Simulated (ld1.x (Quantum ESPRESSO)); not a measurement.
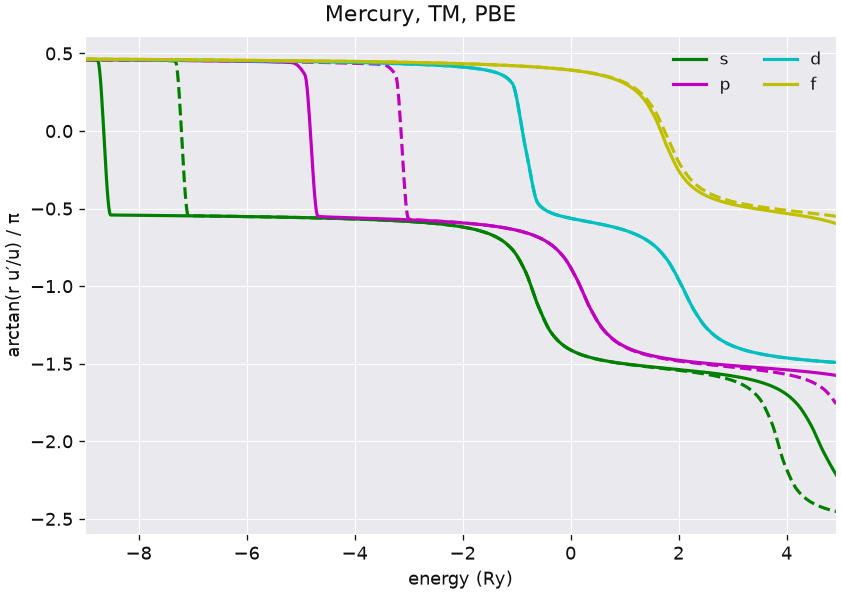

Fig. 1: Unwrapped phase arctan(r u′/u) in units of π against energy, all-electron (solid) and pseudo (dashed); the pseudo phase is matched to the all-electron one at the reference energy. Here u = r R(r). A near-vertical step is a level narrower than the spacing of the points behind the curves.

- Ghost states: Going away from the reference energies, the phases part by more than π/2 in: s at about 4.0 Ry (above its reference energy, pseudo phase lower); s at about -7.2 Ry (below its reference energy, pseudo phase higher, at the flagged ghost); p at about -3.1 Ry (below its reference energy, pseudo phase higher, at the flagged ghost). Such a step is either a state that only one of the two atoms has or an ordinary level shifted in energy. The separate test gives: ghost states below the valence levels: s at -98.9 eV, p at -43.8 eV.
- Range over which the phases agree within 0.05 rad: s: between about -7.1 and 2.7 Ry; p: between about -3.0 and 3.5 Ry; d: over the whole range drawn; f: up to about 1.3 Ry.

# Hg: pseudopotential generation (part 1 of 2)

System: mercury (Hg, Z = 80), core [Xe], reference valence 4f14 5d10 6s2 6p0, valence charge 26.
Method: TM potential, PBE, scalar-relativistic, made with ld1.x (Quantum ESPRESSO) 7.5.

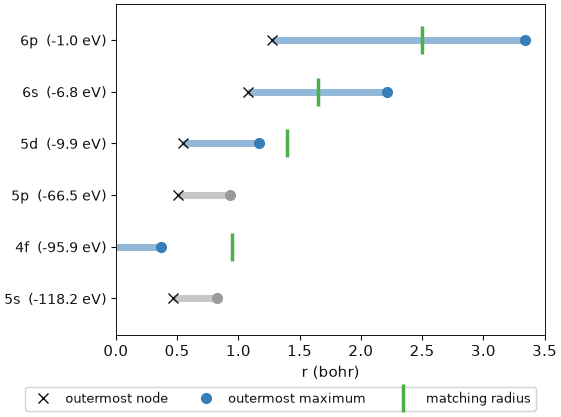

Fig. 2: Outer shells of the all-electron reference atom: each bar runs from the outermost node (or the nucleus) to the outermost maximum of u(r); the tick is the radius chosen for the pseudo-wave. Shells without a tick have no pseudo-wave of their own. Levels, nodes and maxima are from ld1.x, scalar-relativistic.

- Radii against the shells: 4f: 0.95 bohr, outside the maximum; 5d: 1.40 bohr, outside the maximum; 6s: 1.65 bohr, between node and maximum; 6p: 2.50 bohr, between node and maximum.

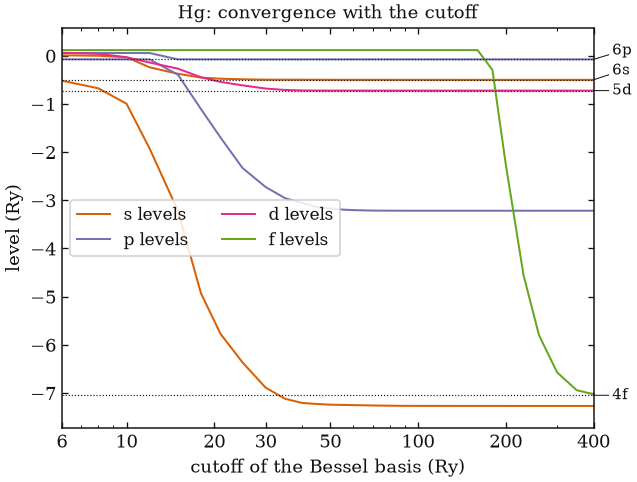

Fig. 3: The pseudo-atom Hamiltonian at the reference potential is diagonalised in spherical Bessel functions (20 bohr box) up to the cutoff. Curves: the lowest levels of each channel that holds a bound state. Dotted lines: the all-electron valence levels.

- Ghost states: below the valence levels: s at -98.9 eV, p at -43.8 eV. A ghost is a state of the pseudo-atom that lies below a valence level of its channel, or is bound in a channel without one, and matches no all-electron valence level; bound levels above the valence ones can be real empty states. Not every valence level is met: 4f ends 0.020 Ry too high at the highest cutoff, where a miss can come from the basis as well as from the potential. In Ry: s -7.27, p -3.22.
- Onset of the ghost: the lowest s curve lies clearly below the lowest valence level of its channel from about 8 Ry on and ends at -7.27 Ry.
- All-electron valence levels: 6s: -0.50 Ry; 6p: -0.08 Ry; 5d: -0.72 Ry; 4f: -7.0 Ry.

These pictures come from the run below.

## Input file
```
 &input
   title='Hg', zed=80., rel=1, dft='PBE', iswitch=3,
   config='[Xe] 4f14 5d10 6s2 6p0',
   nld=4, rlderiv=2.70, eminld=-9.0, emaxld=5.0, deld=0.04
 /
 &inputp
   pseudotype=2, tm=.true., lloc=-1, rcloc=1.50,
   nlcc=.false.,
   file_pseudopw='Hg.UPF', file_wfcaegen='ae.wfc', file_wfcncgen='nc.wfc', file_beta='beta', file_chi='chi'
 /
4
6S  1  0   2.00   0.00  1.65  1.65  0.0
6P  2  1   0.00   0.00  2.50  2.50  0.0
5D  3  2  10.00   0.00  1.40  1.40  0.0
4F  4  3  14.00   0.00  0.95  0.95  0.0
 &test
   configts(1)='4f14 5d10 6s2 6p0'
 /
```

## Input of the test run
```
 &input
   title='Hg', zed=80., rel=1, dft='PBE', iswitch=2,
   config='[Xe] 4f14 5d10 6s2 6p0'
 /
 &test
   file_pseudo='Hg.UPF', nconf=8,
   configts(1)='4f14 5d10 6s2 6p0',
   configts(2)='4f14 5d10 6s1 6p0',
   configts(3)='4f14 5d10 6s0 6p0',
   configts(4)='4f14 5d9 6s0 6p0',
   configts(5)='4f14 5d10 6s1 6p1',
   configts(6)='4f13 5d10 6s2 6p0',
   configts(7)='4f14 5d10 6s1.5 6p0',
   configts(8)='4f14 5d10 6s0 6p1'
 /
```

Launched with:
```bash
ld1.x < Hg.in > Hg.out
```

## The program's output
```
     Program LD1 v.7.5
     --------------------------- All-electron run ----------------------------

     Hg
     scalar relativistic calculation

     atomic number is 80.00
     dft =PBE   lsd =0 sic =0 latt =0  beta=0.20 tr2=1.0E-14
     Exchange-correlation= PBE
                           (   1   4   3   4   0   0   0)
     mesh =1279 r(mesh) =  98.78773 a.u. xmin = -7.00 dx = 0.01250
     1 Ry =  13.60569312 eV, c = 137.03599908

     n l     nl                  e(Ry)          e(Ha)          e(eV)
     1 0     1S 1( 2.00)     -6114.2189     -3057.1094    -83188.1858
     2 0     2S 1( 2.00)     -1083.6157      -541.8078    -14743.3425
     2 1     2P 1( 6.00)      -934.2430      -467.1215    -12711.0234
     3 0     3S 1( 2.00)      -257.1447      -128.5723     -3498.6314
     3 1     3P 1( 6.00)      -213.9981      -106.9990     -2911.5919
     4 0     4S 1( 2.00)       -56.5392       -28.2696      -769.2548
     4 1     4P 1( 6.00)       -42.3970       -21.1985      -576.8407
     3 2     3D 1(10.00)      -168.6586       -84.3293     -2294.7168
     5 0     5S 1( 2.00)        -8.6862        -4.3431      -118.1816
     5 1     5P 1( 6.00)        -4.8888        -2.4444       -66.5152
     4 2     4D 1(10.00)       -25.6322       -12.8161      -348.7442
     4 3     4F 1(14.00)        -7.0476        -3.5238       -95.8877
     5 2     5D 1(10.00)        -0.7247        -0.3624        -9.8601
     6 0     6S 1( 2.00)        -0.5010        -0.2505        -6.8165
     6 1     6P 1( 0.00)        -0.0769        -0.0384        -1.0459

     final scf error:  8.0E-15 reached in  36 iterations

     Etot =  -39245.432733 Ry,  -19622.716367 Ha, -533961.314250 eV

     Ekin =   44069.436886 Ry,   22034.718443 Ha,  599595.234369 eV
     Encl =  -97785.010459 Ry,  -48892.505229 Ha,-1330432.844334 eV
     Eh   =   15210.777881 Ry,    7605.388940 Ha,  206953.176010 eV
     Exc  =    -740.637041 Ry,    -370.318520 Ha,  -10076.880295 eV

     normalization and overlap integrals

     s(1S/1S) =  1.000000  <r> =   0.0166  <r2> =    0.0004  r(max) =   0.0102
     s(2S/2S) =  1.000000  <r> =   0.0699  <r2> =    0.0058  r(max) =   0.0589
     s(2P/2P) =  1.000000  <r> =   0.0633  <r2> =    0.0049  r(max) =   0.0488
     s(3S/3S) =  1.000000  <r> =   0.1806  <r2> =    0.0373  r(max) =   0.1662
     s(3P/3P) =  1.000000  <r> =   0.1821  <r2> =    0.0385  r(max) =   0.1662
     s(4S/4S) =  1.000000  <r> =   0.3992  <r2> =    0.1798  r(max) =   0.3746
     s(4P/4P) =  1.000000  <r> =   0.4254  <r2> =    0.2057  r(max) =   0.3938
     s(3D/3D) =  1.000000  <r> =   0.1650  <r2> =    0.0319  r(max) =   0.1361
     s(5S/5S) =  1.000000  <r> =   0.9014  <r2> =    0.9114  r(max) =   0.8232
     s(5P/5P) =  1.000000  <r> =   1.0396  <r2> =    1.2223  r(max) =   0.9328
     s(4D/4D) =  1.000000  <r> =   0.4489  <r2> =    0.2327  r(max) =   0.4037
     s(4F/4F) =  1.000000  <r> =   0.4825  <r2> =    0.2810  r(max) =   0.3653
     s(5D/5D) =  1.000000  <r> =   1.4992  <r2> =    2.6878  r(max) =   1.1682
     s(6S/6S) =  1.000000  <r> =   2.6974  <r2> =    8.3850  r(max) =   2.2100
     s(6P/6P) =  1.000000  <r> =   4.5917  <r2> =   25.5296  r(max) =   3.3383

     ------------------------ End of All-electron run ------------------------

     --------------------- Generating NC pseudopotential ---------------------

      Generating local potential from pseudized AE potential:
      Matching radius rcloc =   1.5000

      Local pseudo, rcloc= 1.481 Estimated cut-off energy=    11.65 Ry

      Wfc   6S  rcut= 1.637  Using Troullier-Martins method

      Wfc   6P  rcut= 2.504  Using Troullier-Martins method

      Wfc   5D  rcut= 1.409  Using Troullier-Martins method

      Wfc   4F  rcut= 0.945  Using Troullier-Martins method

     ------------------- End of pseudopotential generation -------------------

     --------------------------- All-electron run ----------------------------

     Hg
     scalar relativistic calculation

     atomic number is 80.00
     dft =PBE   lsd =0 sic =0 latt =0  beta=0.20 tr2=1.0E-14
     Exchange-correlation= PBE
                           (   1   4   3   4   0   0   0)
     mesh =1279 r(mesh) =  98.78773 a.u. xmin = -7.00 dx = 0.01250
     1 Ry =  13.60569312 eV, c = 137.03599908

     n l     nl                  e(Ry)          e(Ha)          e(eV)
     1 0     1S 1( 2.00)     -6114.2189     -3057.1094    -83188.1858
     2 0     2S 1( 2.00)     -1083.6157      -541.8078    -14743.3425
     2 1     2P 1( 6.00)      -934.2430      -467.1215    -12711.0234
     3 0     3S 1( 2.00)      -257.1447      -128.5723     -3498.6314
     3 1     3P 1( 6.00)      -213.9981      -106.9990     -2911.5919
     4 0     4S 1( 2.00)       -56.5392       -28.2696      -769.2548
     4 1     4P 1( 6.00)       -42.3970       -21.1985      -576.8407
     3 2     3D 1(10.00)      -168.6586       -84.3293     -2294.7168
     5 0     5S 1( 2.00)        -8.6862        -4.3431      -118.1816
     5 1     5P 1( 6.00)        -4.8888        -2.4444       -66.5152
     4 2     4D 1(10.00)       -25.6322       -12.8161      -348.7442
     4 3     4F 1(14.00)        -7.0476        -3.5238       -95.8877
     5 2     5D 1(10.00)        -0.7247        -0.3624        -9.8601
     6 0     6S 1( 2.00)        -0.5010        -0.2505        -6.8165
     6 1     6P 1( 0.00)        -0.0769        -0.0384        -1.0459

     final scf error:  8.0E-15 reached in  36 iterations

     Etot =  -39245.432733 Ry,  -19622.716367 Ha, -533961.314250 eV

     Ekin =   44069.436886 Ry,   22034.718443 Ha,  599595.234369 eV
     Encl =  -97785.010459 Ry,  -48892.505229 Ha,-1330432.844334 eV
     Eh   =   15210.777881 Ry,    7605.388940 Ha,  206953.176010 eV
     Exc  =    -740.637041 Ry,    -370.318520 Ha,  -10076.880295 eV

     normalization and overlap integrals

     s(1S/1S) =  1.000000  <r> =   0.0166  <r2> =    0.0004  r(max) =   0.0102
     s(2S/2S) =  1.000000  <r> =   0.0699  <r2> =    0.0058  r(max) =   0.0589
     s(2P/2P) =  1.000000  <r> =   0.0633  <r2> =    0.0049  r(max) =   0.0488
     s(3S/3S) =  1.000000  <r> =   0.1806  <r2> =    0.0373  r(max) =   0.1662
     s(3P/3P) =  1.000000  <r> =   0.1821  <r2> =    0.0385  r(max) =   0.1662
     s(4S/4S) =  1.000000  <r> =   0.3992  <r2> =    0.1798  r(max) =   0.3746
     s(4P/4P) =  1.000000  <r> =   0.4254  <r2> =    0.2057  r(max) =   0.3938
     s(3D/3D) =  1.000000  <r> =   0.1650  <r2> =    0.0319  r(max) =   0.1361
     s(5S/5S) =  1.000000  <r> =   0.9014  <r2> =    0.9114  r(max) =   0.8232
     s(5P/5P) =  1.000000  <r> =   1.0396  <r2> =    1.2223  r(max) =   0.9328
     s(4D/4D) =  1.000000  <r> =   0.4489  <r2> =    0.2327  r(max) =   0.4037
     s(4F/4F) =  1.000000  <r> =   0.4825  <r2> =    0.2810  r(max) =   0.3653
     s(5D/5D) =  1.000000  <r> =   1.4992  <r2> =    2.6878  r(max) =   1.1682
     s(6S/6S) =  1.000000  <r> =   2.6974  <r2> =    8.3850  r(max) =   2.2100
     s(6P/6P) =  1.000000  <r> =   4.5917  <r2> =   25.5296  r(max) =   3.3383

     ------------------------ End of All-electron run ------------------------

     Computing logarithmic derivative in   2.71622
     Computing logarithmic derivative in   2.71622
     Computing the partial wave expansion
     R is outside the sphere for l=    0 j= 0.00
     R is outside the sphere for l=    1 j= 0.00
     R is outside the sphere for l=    2 j= 0.00
     R is outside the sphere for l=    3 j= 0.00

     ---------------------- Testing the pseudopotential ----------------------

     Hg
     scalar relativistic calculation

     atomic number is 80.00   valence charge is 26.00
     dft =PBE   lsd =0 sic =0 latt =0  beta=0.20 tr2=1.0E-14
     mesh =1279 r(mesh) =  98.78773 xmin = -7.00 dx = 0.01250

     n l     nl             e AE (Ry)        e PS (Ry)    De AE-PS (Ry)
     4 3     4F   1(14.00)       -7.04761       -7.04765        0.00004
     3 2     5D   1(10.00)       -0.72470       -0.72471        0.00000
     1 0     6S   1( 2.00)       -0.50100       -0.50099       -0.00001
     2 1     6P   1( 0.00)       -0.07687       -0.07687       -0.00000

     eps = 3.5E-15  iter = 13

     Etot =  -39245.432733 Ry,  -19622.716367 Ha, -533961.314250 eV
     Etotps =  -747.964809 Ry,    -373.982405 Ha,  -10176.579663 eV

     Ekin =    1100.725186 Ry,     550.362593 Ha,   14976.129091 eV
     Encl =   -1611.060238 Ry,    -805.530119 Ha,  -21919.591198 eV
     Ehrt =     659.144961 Ry,     329.572480 Ha,    8968.124060 eV
     Ecxc =     -59.931651 Ry,     -29.965826 Ha,    -815.411654 eV
     Epseu=    -836.843067 Ry,    -418.421534 Ha,  -11385.829962 eV

     ---------------------- End of pseudopotential test ----------------------
```

## Output of the test run (extracts)
```
     ---------------------- Testing the pseudopotential ----------------------

     Hg
     scalar relativistic calculation

     atomic number is 80.00   valence charge is 26.00
     dft =PBE   lsd =0 sic =0 latt =0  beta=0.20 tr2=1.0E-14
     mesh =1279 r(mesh) =  98.78773 xmin = -7.00 dx = 0.01250

     n l     nl             e AE (Ry)        e PS (Ry)    De AE-PS (Ry)
     4 3     4F   1(14.00)       -7.04761       -7.04765        0.00004
     3 2     5D   1(10.00)       -0.72470       -0.72471        0.00000
     1 0     6S   1( 2.00)       -0.50100       -0.50099       -0.00001
     2 1     6P   1( 0.00)       -0.07687       -0.07687       -0.00000

     eps = 3.9E-15  iter = 11

     Etot =  -39245.432733 Ry,  -19622.716367 Ha, -533961.314251 eV
     Etotps =  -747.964812 Ry,    -373.982406 Ha,  -10176.579700 eV

     Ekin =    1100.725182 Ry,     550.362591 Ha,   14976.129037 eV
     Encl =   -1611.060240 Ry,    -805.530120 Ha,  -21919.591228 eV
     Ehrt =     659.144963 Ry,     329.572481 Ha,    8968.124084 eV
     Ecxc =     -59.931651 Ry,     -29.965826 Ha,    -815.411655 eV
     Epseu=    -836.843065 Ry,    -418.421533 Ha,  -11385.829938 eV

     ---------------------- End of pseudopotential test ----------------------

     ---------------------- Testing the pseudopotential ----------------------

     Hg
     scalar relativistic calculation

     atomic number is 80.00   valence charge is 26.00
     dft =PBE   lsd =0 sic =0 latt =0  beta=0.20 tr2=1.0E-14
     mesh =1279 r(mesh) =  98.78773 xmin = -7.00 dx = 0.01250

     n l     nl             e AE (Ry)        e PS (Ry)    De AE-PS (Ry)
     4 3     4F   1(14.00)       -7.71218       -7.70817       -0.00401
     3 2     5D   1(10.00)       -1.38485       -1.38359       -0.00126
     1 0     6S   1( 1.00)       -1.08135       -1.08016       -0.00119
     2 1     6P   1( 0.00)       -0.54743       -0.54716       -0.00027

     eps = 8.4E-15  iter = 13

     Etot =  -39244.647215 Ry,  -19622.323607 Ha, -533950.626722 eV
     Etotps =  -747.179477 Ry,    -373.589739 Ha,  -10165.894678 eV
     dEtot_ae =       0.785519 Ry
     dEtot_ps =       0.785335 Ry,   Delta E=       0.000184 Ry

     Ekin =    1101.458705 Ry,     550.729352 Ha,   14986.109123 eV
     Encl =   -1593.996334 Ry,    -796.998167 Ha,  -21687.424963 eV
     Ehrt =     642.292103 Ry,     321.146052 Ha,    8738.829252 eV
     Ecxc =     -59.437783 Ry,     -29.718891 Ha,    -808.692233 eV
     Epseu=    -837.496168 Ry,    -418.748084 Ha,  -11394.715858 eV

     ---------------------- End of pseudopotential test ----------------------

     ---------------------- Testing the pseudopotential ----------------------

     Hg
     scalar relativistic calculation

     atomic number is 80.00   valence charge is 26.00
     dft =PBE   lsd =0 sic =0 latt =0  beta=0.20 tr2=1.0E-14
     mesh =1279 r(mesh) =  98.78773 xmin = -7.00 dx = 0.01250

     n l     nl             e AE (Ry)        e PS (Ry)    De AE-PS (Ry)
     4 3     4F   1(14.00)       -8.45651       -8.44782       -0.00868  !
     3 2     5D   1(10.00)       -2.11540       -2.11196       -0.00344
     1 0     6S   1( 0.00)       -1.71684       -1.71246       -0.00437
     2 1     6P   1( 0.00)       -1.09195       -1.09195        0.00000

     eps = 9.6E-15  iter =  8

     Etot =  -39243.252559 Ry,  -19621.626280 Ha, -533931.651472 eV
     Etotps =  -745.786898 Ry,    -372.893449 Ha,  -10146.947665 eV
     dEtot_ae =       2.180174 Ry
     dEtot_ps =       2.177914 Ry,   Delta E=       0.002260 Ry

     Ekin =    1102.322247 Ry,     551.161124 Ha,   14997.858217 eV
     Encl =   -1574.891432 Ry,    -787.445716 Ha,  -21427.489519 eV
     Ehrt =     624.175208 Ry,     312.087604 Ha,    8492.336334 eV
     Ecxc =     -58.897993 Ry,     -29.448996 Ha,    -801.348014 eV
     Epseu=    -838.494929 Ry,    -419.247464 Ha,  -11408.304683 eV

     ---------------------- End of pseudopotential test ----------------------

     ---------------------- Testing the pseudopotential ----------------------

     Hg
     scalar relativistic calculation

     atomic number is 80.00   valence charge is 26.00
     dft =PBE   lsd =0 sic =0 latt =0  beta=0.20 tr2=1.0E-14
     mesh =1279 r(mesh) =  98.78773 xmin = -7.00 dx = 0.01250

     n l     nl             e AE (Ry)        e PS (Ry)    De AE-PS (Ry)
     4 3     4F   1(14.00)       -9.58020       -9.59504        0.01484  !
     3 2     5D   1( 9.00)       -3.12207       -3.12284        0.00077
     1 0     6S   1( 0.00)       -2.51028       -2.50393       -0.00635  !
     2 1     6P   1( 0.00)       -1.77067       -2.28597        0.51530  !

     eps = 7.8E-15  iter = 10

     Etot =  -39240.641436 Ry,  -19620.320718 Ha, -533896.125329 eV
     Etotps =  -743.176793 Ry,    -371.588396 Ha,  -10111.435375 eV
     dEtot_ae =       4.791297 Ry
     dEtot_ps =       4.788020 Ry,   Delta E=       0.003278 Ry

     Ekin =    1100.247663 Ry,     550.123831 Ha,   14969.632059 eV
     Encl =   -1544.811927 Ry,    -772.405964 Ha,  -21018.237014 eV
     Ehrt =     598.200087 Ry,     299.100043 Ha,    8138.926810 eV
     Ecxc =     -57.887426 Ry,     -28.943713 Ha,    -787.598557 eV
     Epseu=    -838.925189 Ry,    -419.462594 Ha,  -11414.158673 eV

     ---------------------- End of pseudopotential test ----------------------

     ---------------------- Testing the pseudopotential ----------------------

     Hg
     scalar relativistic calculation

     atomic number is 80.00   valence charge is 26.00
     dft =PBE   lsd =0 sic =0 latt =0  beta=0.20 tr2=1.0E-14
     mesh =1279 r(mesh) =  98.78773 xmin = -7.00 dx = 0.01250

     n l     nl             e AE (Ry)        e PS (Ry)    De AE-PS (Ry)
     4 3     4F   1(14.00)       -7.21212       -7.21986        0.00774  !
     3 2     5D   1(10.00)       -0.88438       -0.88517        0.00079
     1 0     6S   1( 1.00)       -0.61674       -0.61609       -0.00065
     2 1     6P   1( 1.00)       -0.15271       -0.15257       -0.00014

     eps = 5.4E-15  iter = 19

     Etot =  -39244.988876 Ry,  -19622.494438 Ha, -533955.275261 eV
     Etotps =  -747.521071 Ry,    -373.760535 Ha,  -10170.542289 eV
     dEtot_ae =       0.443858 Ry
     dEtot_ps =       0.443741 Ry,   Delta E=       0.000116 Ry

     Ekin =    1101.530842 Ry,     550.765421 Ha,   14987.090608 eV
     Encl =   -1606.669639 Ry,    -803.334819 Ha,  -21859.854055 eV
     Ehrt =     654.848185 Ry,     327.424092 Ha,    8909.663443 eV
     Ecxc =     -59.717539 Ry,     -29.858770 Ha,    -812.498514 eV
     Epseu=    -837.512920 Ry,    -418.756460 Ha,  -11394.943771 eV

     ---------------------- End of pseudopotential test ----------------------
```

(Continued in part 2.) Outcome of the run: generated, with a ghost state; 4f isn't converged at 400 Ry in the Bessel test.

Cost: the run behind this took 3.5 s (wall time) on one thread (processor not recorded).
